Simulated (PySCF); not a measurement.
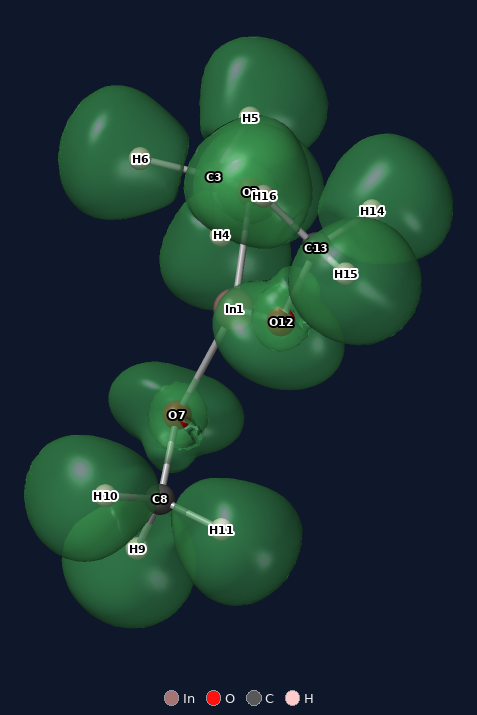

Figure. C3H9InO3 (SMILES C[O][In]([O]C)[O]C). Isosurface of the electron localisation function at 0.75 (green), seen at an oblique angle. Only the valence region is drawn (cores and ρ < 0.01 e/Å³ removed).

Geometry: PBE0-D3(BJ)/def2-SVP; core potentials replace the inner electrons of In.

Computed with CAM-B3LYP/def2-SVPD, SCF density, gas phase, scalar-relativistic core potentials on the heavy atoms (PySCF 2.14.0).

```xyz
16

In    0.0017   -0.0423   -0.0393
O     1.7097   -0.5031    0.8708
C     2.8156    0.3546    0.8859
H     3.0176    0.8440   -0.0859
H     3.7136   -0.2330    1.1475
H     2.7198    1.1567    1.6433
O    -0.0790    1.5906   -1.1729
C    -1.2439    2.0200   -1.8172
H    -0.9846    2.8623   -2.4830
H    -2.0173    2.3876   -1.1150
H    -1.7169    1.2413   -2.4458
O    -1.5690   -1.2550    0.1109
C    -1.5813   -2.3672    0.9612
H    -0.7268   -3.0535    0.8063
H    -2.5024   -2.9444    0.7659
H    -1.5911   -2.0925    2.0337
```

> What do the ELF domains correspond to?

The ELF exceeds this value in nine regions around hydrogen nuclei and three regions on O in which the atom's valence shell and bonds are merged. Along the contacts the grid gives the following. C–O (1.40 Å): the ELF peaks at about 0.90 between the atoms: a polar covalent bond. In–O (1.99 Å): the ELF peaks at about 0.85 in the valence shell of O, 0.6 Å from its nucleus, and drops to about 0.10 between the two atoms.

Cost: the TDDFT CAM-B3LYP/def2-SVPD run behind this (16 atoms in its input) took 16 min of wall time on one thread of Intel Xeon at 2.5 GHz, with a peak memory of 1.5 GiB. The host was shared with other jobs, which can slow a run.
